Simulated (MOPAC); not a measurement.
# Run report: Si2N2H4Cl4, frequency calculation (part 1 of 3)

The run: frequency calculation of Si2N2H4Cl4, SMILES N[Si](Cl)(Cl)[Si](N)(Cl)Cl. Method and program: PM3, closed shell (MOPAC 23.2.5).

The geometry was optimised with PM3.

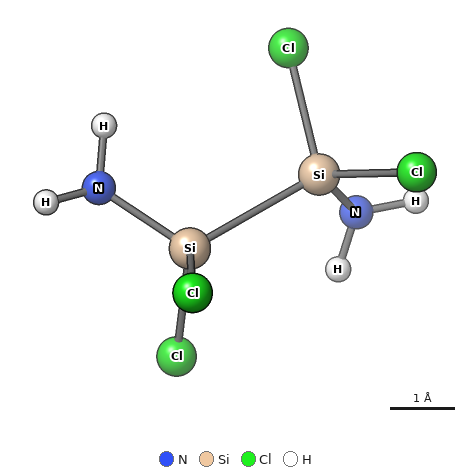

Fig. 1: The input geometry (ball-and-stick view, seen at a tilt). Bond lengths as drawn: Cl–Si 2.08 Å, H–N 1.00 Å, N–Si 1.75 Å and Si–Si 2.47 Å.

**Results in brief**

```tsv
quantity	value
outcome	converged
heat of formation	−198.12 kcal/mol
basis functions	36
zero-point energy	0.057712 hartree
wavenumbers, lowest and highest	14 and 3546 cm⁻¹
hardware	1 thread of Arm Neoverse N1, 16 GiB of memory available, shared host
peak memory	0.074 GiB
```

**Remarks**

MOPAC's energies along a path are heats of formation.

**The input (mol.mop)**
```
PM3 THERMO(298,398,100) FORCE AUX(PRECISION=9) THREADS=1
Cl4H4N2Si2 charge 0

N     -0.829857 +1    -1.909219 +1     1.034029 +1
Si    -0.686335 +1    -0.168691 +1     1.137308 +1
Cl    -2.366007 +1     0.627292 +1     2.060470 +1
Cl     0.873136 +1     0.216291 +1     2.463516 +1
Si    -0.098127 +1     0.853256 +1    -1.034439 +1
N      1.589176 +1     1.307927 +1    -1.117939 +1
Cl    -1.291742 +1     2.450621 +1    -1.609590 +1
Cl    -0.395323 +1    -0.582945 +1    -2.513606 +1
H     -0.977356 +1    -2.336315 +1     0.144177 +1
H     -1.323043 +1    -2.403587 +1     1.746668 +1
H      1.886062 +1     1.966087 +1    -1.806528 +1
H      2.106623 +1     1.426499 +1    -0.272841 +1
```

Launched with:
```bash
mopac mol.mop
```

**The program's output**
```
MOPAC v23.2.5
PM3 CALCULATION RESULTS

 *  PM3        - The PM3 Hamiltonian to be used
 *  FORCE      - FORCE CALCULATION SPECIFIED
 *  THREADS=1  - MULTI-THREADING NOT USED
 *  AUX        - OUTPUT AUXILIARY INFORMATION
 *  THERMO     - THERMODYNAMIC QUANTITIES TO BE CALCULATED
PM3 THERMO(298,398,100) FORCE AUX(PRECISION=9) THREADS=1
 Cl4H4N2Si2 charge 0

   ATOM   CHEMICAL          X               Y               Z
  NUMBER   SYMBOL      (ANGSTROMS)     (ANGSTROMS)     (ANGSTROMS)

     1       N         -0.82985700  *  -1.90921900  *   1.03402900  *
     2      Si         -0.68633500  *  -0.16869100  *   1.13730800  *
     3      Cl         -2.36600700  *   0.62729200  *   2.06047000  *
     4      Cl          0.87313600  *   0.21629100  *   2.46351600  *
     5      Si         -0.09812700  *   0.85325600  *  -1.03443900  *
     6       N          1.58917600  *   1.30792700  *  -1.11793900  *
     7      Cl         -1.29174200  *   2.45062100  *  -1.60959000  *
     8      Cl         -0.39532300  *  -0.58294500  *  -2.51360600  *
     9       H         -0.97735600  *  -2.33631500  *   0.14417700  *
    10       H         -1.32304300  *  -2.40358700  *   1.74666800  *
    11       H          1.88606200  *   1.96608700  *  -1.80652800  *
    12       H          2.10662300  *   1.42649900  *  -0.27284100  *

          CARTESIAN COORDINATES

    NO.       ATOM           X           Y           Z

     1         N         -0.8299     -1.9092      1.0340
     2        Si         -0.6863     -0.1687      1.1373
     3        Cl         -2.3660      0.6273      2.0605
     4        Cl          0.8731      0.2163      2.4635
     5        Si         -0.0981      0.8533     -1.0344
     6         N          1.5892      1.3079     -1.1179
     7        Cl         -1.2917      2.4506     -1.6096
     8        Cl         -0.3953     -0.5829     -2.5136
     9         H         -0.9774     -2.3363      0.1442
    10         H         -1.3230     -2.4036      1.7467
    11         H          1.8861      1.9661     -1.8065
    12         H          2.1066      1.4265     -0.2728

           Empirical Formula: H4 N2 Si2 Cl4  =    12 atoms

      MOLECULAR POINT GROUP   :   C2

      RHF CALCULATION, NO. OF DOUBLY OCCUPIED LEVELS = 25

          HEAT OF FORMATION =    -198.122117 KCALS/MOLE

          CARTESIAN COORDINATE DERIVATIVES

   NUMBER  ATOM         X            Y            Z

     1       N      0.002477    -0.004300    -0.000427
     2      Si      0.000911     0.000834    -0.000127
     3      Cl     -0.000012    -0.000344    -0.000250
     4      Cl     -0.000058    -0.000396     0.000297
     5      Si     -0.000115    -0.000893    -0.000026
     6       N      0.001271     0.000207    -0.000902
     7      Cl     -0.000106     0.000244     0.000141
     8      Cl     -0.000260    -0.000073     0.000011
     9       H     -0.000455    -0.000153    -0.001394
    10       H     -0.002613     0.004438     0.002119
    11       H     -0.000320     0.000450     0.001384
    12       H     -0.000720    -0.000014    -0.000825

 DIPOLE           X         Y         Z       TOTAL
 POINT-CHG.    -1.385    -1.809     0.760     2.401
 HYBRID         0.313     0.409    -0.171     0.543
 SUM           -1.072    -1.399     0.588     1.858

          GRADIENT NORM =   0.00818

          MOLECULAR WEIGHT =  230.03

          ROTATIONAL CONSTANTS IN CM(-1)

          A =    0.02954114   B =    0.01587405   C =    0.01480136

           PRINCIPAL MOMENTS OF INERTIA IN UNITS OF 10**(-40)*GRAM-CM**2

          A =      947.5854   B =     1763.4287   C =     1891.2289

          ORIENTATION OF MOLECULE IN FORCE CALCULATION

    NO.       ATOM         X         Y         Z

     1          N      -2.3234    0.5910    0.9389
     2         Si      -0.5740    0.5910    0.9389
     3         Cl       0.1347    2.5416    0.9389
     4         Cl       0.0153   -0.1812    2.7816
     5         Si       0.3628   -0.8666   -0.8231
     6          N       0.9486   -2.3863   -0.1844
     7         Cl       1.8201    0.0114   -2.0115
     8         Cl      -1.1777   -1.3372   -2.1438
     9          H      -2.8130    0.3004    0.1192
    10          H      -2.8137    1.3293    1.3973
    11          H       1.5871   -2.9312   -0.7237
    12          H       1.1589   -2.4600    0.7884

    FIRST DERIVATIVES WILL BE USED IN THE CALCULATION OF SECOND DERIVATIVES

          ESTIMATED TIME TO COMPLETE CALCULATION =        0.56 SECONDS

    FOR POINT-GROUP C2   THERE ARE   2 UNIQUE SYMMETRY FUNCTIONS.

 STEP:   1 TIME =     0.01 SECS, INTEGRAL =      0.01 TIME LEFT: 172799.98
 STEP:   2 TIME =     0.02 SECS, INTEGRAL =      0.02 TIME LEFT: 172799.97
 STEP:   3 TIME =     0.01 SECS, INTEGRAL =      0.03 TIME LEFT: 172799.96
 STEP:   4 TIME =     0.01 SECS, INTEGRAL =      0.04 TIME LEFT: 172799.95
 STEP:   5 TIME =     0.02 SECS, INTEGRAL =      0.05 TIME LEFT: 172799.94
 STEP:   6 TIME =     0.01 SECS, INTEGRAL =      0.06 TIME LEFT: 172799.93
 STEP:   7 TIME =     0.01 SECS, INTEGRAL =      0.07 TIME LEFT: 172799.92
 STEP:   8 TIME =     0.01 SECS, INTEGRAL =      0.08 TIME LEFT: 172799.91
 STEP:   9 TIME =     0.01 SECS, INTEGRAL =      0.09 TIME LEFT: 172799.91
 STEP:  10 TIME =     0.01 SECS, INTEGRAL =      0.09 TIME LEFT: 172799.90
 STEP:  11 TIME =     0.01 SECS, INTEGRAL =      0.10 TIME LEFT: 172799.89
 STEP:  12 TIME =     0.01 SECS, INTEGRAL =      0.11 TIME LEFT: 172799.88
 STEP:  13                       INTEGRAL =      0.11 TIME LEFT: 172799.88
 STEP:  14                       INTEGRAL =      0.11 TIME LEFT: 172799.88
 STEP:  15                       INTEGRAL =      0.11 TIME LEFT: 172799.88
 STEP:  16                       INTEGRAL =      0.11 TIME LEFT: 172799.88
 STEP:  17                       INTEGRAL =      0.11 TIME LEFT: 172799.88
 STEP:  18                       INTEGRAL =      0.11 TIME LEFT: 172799.88
 STEP:  19                       INTEGRAL =      0.11 TIME LEFT: 172799.88
 STEP:  20                       INTEGRAL =      0.11 TIME LEFT: 172799.88
 STEP:  21                       INTEGRAL =      0.11 TIME LEFT: 172799.88
 STEP:  22                       INTEGRAL =      0.11 TIME LEFT: 172799.88
 STEP:  23                       INTEGRAL =      0.11 TIME LEFT: 172799.88
 STEP:  24                       INTEGRAL =      0.11 TIME LEFT: 172799.88
 STEP:  25 TIME =     0.01 SECS, INTEGRAL =      0.12 TIME LEFT: 172799.88
 STEP:  26 TIME =     0.01 SECS, INTEGRAL =      0.12 TIME LEFT: 172799.87
 STEP:  27 TIME =     0.01 SECS, INTEGRAL =      0.13 TIME LEFT: 172799.86
 STEP:  28 TIME =     0.01 SECS, INTEGRAL =      0.14 TIME LEFT: 172799.85
 STEP:  29 TIME =     0.02 SECS, INTEGRAL =      0.16 TIME LEFT: 172799.84
 STEP:  30 TIME =     0.01 SECS, INTEGRAL =      0.16 TIME LEFT: 172799.83
 STEP:  31                       INTEGRAL =      0.16 TIME LEFT: 172799.83
 STEP:  32                       INTEGRAL =      0.16 TIME LEFT: 172799.83
 STEP:  33                       INTEGRAL =      0.16 TIME LEFT: 172799.83
 STEP:  34                       INTEGRAL =      0.16 TIME LEFT: 172799.83
 STEP:  35                       INTEGRAL =      0.16 TIME LEFT: 172799.83
 STEP:  36                       INTEGRAL =      0.16 TIME LEFT: 172799.83

(To convert to Hartree/Bohr^2, multiply by (10^(-21) x N x a0^2)/(4.184 x 627.51) =  0.0642)

           FORCE MATRIX IN MILLIDYNES/ANGSTROM

                  N  1      Si  2      Cl  3      Cl  4      Si  5       N  6
 ------------------------------------------------------------------------------
     N    1  12.747291
    Si    2   4.022874   6.167449
    Cl    3   0.193362   0.978422   1.274774
    Cl    4   0.216394   0.954168   0.184280   1.270983
    Si    5   0.120759   1.391761   0.103028   0.094870   6.167449
     N    6   0.046077   0.120516   0.044158   0.024171   4.022874  12.747291
    Cl    7   0.044222   0.103021   0.022372   0.035075   0.978422   0.193362
    Cl    8   0.024120   0.094473   0.034901   0.039999   0.954168   0.216394
     H    9   6.178341   0.477339   0.038179   0.034111   0.021984   0.009360
     H   10   6.180188   0.491153   0.017072   0.020553   0.047305   0.016770
     H   11   0.016807   0.047273   0.013066   0.008812   0.491058   6.179893
     H   12   0.009319   0.021895   0.003328   0.020906   0.477732   6.178475

                 Cl  7      Cl  8       H  9       H 10       H 11       H 12
 ------------------------------------------------------------------------------
    Cl    7   1.274774
    Cl    8   0.184280   1.270983
     H    9   0.003382   0.020916   6.838309
     H   10   0.013114   0.008687   0.875450   6.849619
     H   11   0.016975   0.020664   0.001825   0.006952   6.849619
     H   12   0.038042   0.033885   0.002262   0.001790   0.875450   6.838309

          HEAT OF FORMATION =    -198.122117 KCALS/MOLE

          ZERO POINT ENERGY      36.215 KCAL/MOL

           NORMAL COORDINATE ANALYSIS (Total motion = 1 Angstrom)

   Root No.       1         2         3         4         5         6         7         8

                 1 A       1 B       2 A       3 A       2 B       4 A       3 B       5 A

                  13.8      29.5      47.7      91.4     104.1     124.9     129.9     149.7

   x  N    1   -0.0028    0.0228   -0.0104    0.0169    0.0194    0.0131   -0.0076    0.0227
   y  N    1   -0.0719   -0.0569    0.0259   -0.0387    0.0206   -0.0809   -0.0293    0.0028
   z  N    1    0.0611   -0.0679    0.0525   -0.0019   -0.0558   -0.0610   -0.0165    0.0305
   x Si    2   -0.0023    0.0231   -0.0099    0.0162    0.0191    0.0122   -0.0088    0.0233
   y Si    2   -0.0142   -0.0209   -0.0290   -0.0021    0.0139   -0.0018   -0.0025    0.0084
   z Si    2    0.0106    0.0094    0.0199    0.0184   -0.0113   -0.0034   -0.0223    0.0100
   x Cl    3   -0.0653   -0.0058    0.0633    0.0017   -0.0112    0.0258    0.0143   -0.0126
   y Cl    3    0.0086   -0.0113   -0.0512    0.0073    0.0231   -0.0093   -0.0055    0.0317
   z Cl    3   -0.0414   -0.0149   -0.0711    0.0718    0.0358   -0.0177    0.0299   -0.0175
   x Cl    4    0.0740   -0.0363   -0.0145   -0.0109    0.0252    0.0055    0.0073   -0.0257
   y Cl    4    0.0322    0.0375    0.0397    0.0623    0.0083   -0.0119    0.0332   -0.0265
   z Cl    4    0.0051    0.0474    0.0469    0.0546   -0.0198   -0.0089   -0.0138    0.0110
   x Si    5   -0.0154    0.0293   -0.0291   -0.0140   -0.0098   -0.0044   -0.0089   -0.0041
   y Si    5   -0.0090   -0.0128   -0.0220    0.0050   -0.0238    0.0119   -0.0026    0.0166
   z Si    5   -0.0008    0.0060    0.0015   -0.0196    0.0046   -0.0009   -0.0223   -0.0206
   x  N    6   -0.0838    0.0323    0.0068   -0.0385   -0.0318   -0.0524    0.0169   -0.0163
   y  N    6   -0.0412   -0.0445   -0.0306    0.0104   -0.0462    0.0296    0.0027    0.0056
   z  N    6   -0.0136   -0.0732   -0.0505    0.0138   -0.0277    0.0825   -0.0299   -0.0340
   x Cl    7    0.0445    0.0025   -0.0397   -0.0204   -0.0107   -0.0102    0.0205    0.0381
   y Cl    7   -0.0358   -0.0006    0.0820   -0.0318    0.0237    0.0295    0.0026    0.0017
   z Cl    7    0.0529   -0.0194    0.0582   -0.0615    0.0355    0.0091    0.0265    0.0035
   x Cl    8    0.0014   -0.0274    0.0223    0.0379   -0.0060   -0.0089   -0.0314   -0.0185
   y Cl    8    0.0662    0.0490   -0.0296   -0.0271   -0.0325    0.0074   -0.0173   -0.0311
   z Cl    8   -0.0464    0.0425   -0.0512   -0.0694   -0.0027    0.0108    0.0074    0.0132
   x  H    9   -0.0160    0.0707   -0.0378    0.0284    0.0423    0.0625   -0.0069    0.0074
   y  H    9   -0.0711   -0.1058    0.1022    0.0825   -0.1131    0.0230    0.1407    0.1584
   z  H    9    0.0687   -0.0800    0.0422   -0.0514   -0.0223   -0.1281   -0.0771   -0.0151
   x  H   10   -0.0127   -0.0156    0.0261   -0.0066    0.0070   -0.0466   -0.0220    0.0320
   y  H   10   -0.0944   -0.0463    0.0135   -0.1295    0.0947   -0.1827   -0.1438   -0.0824
   z  H   10    0.0869   -0.1265    0.1121    0.1192   -0.1888    0.0381    0.1522    0.1783
   x  H   11   -0.1095   -0.0112   -0.0380   -0.1538   -0.1488   -0.1570    0.1731   -0.1474
   y  H   11   -0.0651   -0.0405   -0.0289   -0.0800   -0.1088   -0.0832    0.1110   -0.0682
   z  H   11   -0.0199   -0.1289   -0.1056   -0.0312   -0.1033    0.0737    0.0451   -0.1150
   x  H   12   -0.0815    0.0864    0.0860    0.0809    0.1042    0.0458   -0.1527    0.1407
   y  H   12   -0.0562   -0.0853   -0.0392    0.0602   -0.0321    0.1185   -0.0497    0.0349
   z  H   12   -0.0152   -0.0886   -0.0687   -0.0086   -0.0564    0.0686    0.0029   -0.0662

   Root No.       9        10        11        12        13        14        15        16

                 4 B       6 A       5 B       7 A       6 B       8 A       7 B       8 B

                 158.5     175.6     185.9     188.7     203.1     291.6     330.4     358.3

   x  N    1   -0.0307   -0.0231    0.0197   -0.0185   -0.0382   -0.0883    0.0481   -0.0196
   y  N    1   -0.0019    0.0224    0.0751   -0.0573    0.0326   -0.0104    0.0030   -0.0024
   z  N    1    0.0199   -0.0074    0.0066    0.0764   -0.0730   -0.0151    0.0155    0.0102
   x Si    2   -0.0304   -0.0221    0.0198   -0.0183   -0.0371   -0.0811    0.0472   -0.0106
   y Si    2   -0.0090   -0.0060   -0.0454    0.0224    0.0017    0.0081    0.0490   -0.1182
   z Si    2   -0.0027   -0.0084   -0.0270   -0.0264    0.0446    0.0148    0.0898    0.0686
   x Cl    3    0.0131   -0.0051   -0.0362    0.0269   -0.0036    0.0366   -0.0292    0.0224
   y Cl    3   -0.0376   -0.0100   -0.0293    0.0105   -0.0206    0.0747   -0.0655    0.0608
   z Cl    3    0.0109    0.0083    0.0077    0.0102   -0.0130   -0.0021   -0.0013   -0.0013
   x Cl    4    0.0057    0.0099    0.0009   -0.0283    0.0390    0.0291   -0.0278   -0.0135
   y Cl    4    0.0227    0.0085    0.0156    0.0138   -0.0108   -0.0265    0.0281    0.0223
   z Cl    4   -0.0049   -0.0255    0.0147   -0.0378    0.0171    0.0501   -0.0773   -0.0511
   x Si    5   -0.0033    0.0053    0.0362    0.0352    0.0024    0.0288    0.0060    0.1241
   y Si    5    0.0263   -0.0160   -0.0239   -0.0003    0.0533   -0.0764   -0.0047    0.0578
   z Si    5   -0.0175    0.0176   -0.0360    0.0171    0.0229    0.0139    0.1124   -0.0053
   x  N    6   -0.0013    0.0299   -0.0563   -0.0714   -0.0678    0.0260    0.0191   -0.0008
   y  N    6    0.0364   -0.0135   -0.0241   -0.0602   -0.0060   -0.0710   -0.0348    0.0221
   z  N    6    0.0038    0.0037    0.0482   -0.0270   -0.0568    0.0493    0.0314   -0.0002
   x Cl    7    0.0411   -0.0100    0.0162   -0.0036    0.0119    0.0534    0.0467   -0.0458
   y Cl    7   -0.0011   -0.0097    0.0391    0.0199   -0.0003    0.0429    0.0335   -0.0283
   z Cl    7   -0.0045    0.0000   -0.0210   -0.0230   -0.0215   -0.0473   -0.0430    0.0361
   x Cl    8   -0.0196    0.0133   -0.0079    0.0352    0.0286   -0.0511   -0.0619   -0.0426
   y Cl    8   -0.0103    0.0219    0.0041   -0.0047   -0.0243   -0.0021   -0.0165   -0.0157
   z Cl    8    0.0090    0.0128    0.0195    0.0340    0.0228   -0.0380   -0.0586   -0.0352
   x  H    9   -0.0425   -0.0304   -0.0304   -0.0613    0.0279   -0.0486    0.1026    0.0168
   y  H    9   -0.1760    0.2206    0.1476   -0.1154    0.1565    0.0144    0.0669    0.0683
   z  H    9    0.0887   -0.0730    0.0119    0.1231   -0.1573   -0.0489   -0.0403   -0.0380
   x  H   10   -0.0218    0.0001    0.0951   -0.0239   -0.0562   -0.1049    0.0169    0.0584
   y  H   10    0.0975   -0.0617    0.0968   -0.0629   -0.0115   -0.0130   -0.0294    0.1028
   z  H   10   -0.1310    0.1538    0.0536    0.0796   -0.0212   -0.0290    0.0355   -0.0725
   x  H   11   -0.1398   -0.1098   -0.0327   -0.0757   -0.0166    0.0345    0.0441   -0.0962
   y  H   11   -0.0566   -0.0815   -0.0701   -0.0672    0.0403   -0.0790    0.0062   -0.0991
   z  H   11   -0.0662   -0.0936    0.1237   -0.0249   -0.0430    0.0676    0.0206    0.0123
   x  H   12    0.1711    0.2284   -0.1340   -0.1247   -0.1840    0.0467   -0.0385   -0.0676
   y  H   12    0.1029    0.0381    0.0123   -0.1275   -0.1203   -0.0169   -0.1174   -0.0419
   z  H   12   -0.0284   -0.0357    0.0687   -0.0210   -0.0410    0.0499    0.0371    0.0083

   Root No.      17        18        19        20        21        22        23        24

                 9 A      10 A       9 B      11 A      10 B      12 A      11 B      13 A

                 360.0     449.5     565.0     577.6     860.6     876.6     918.2     920.0
```

Run time: the MOPAC run behind this (12 atoms in its input) took 0.26 s of wall time on one thread of Arm Neoverse N1. The machine was shared with other jobs, which can slow a run.
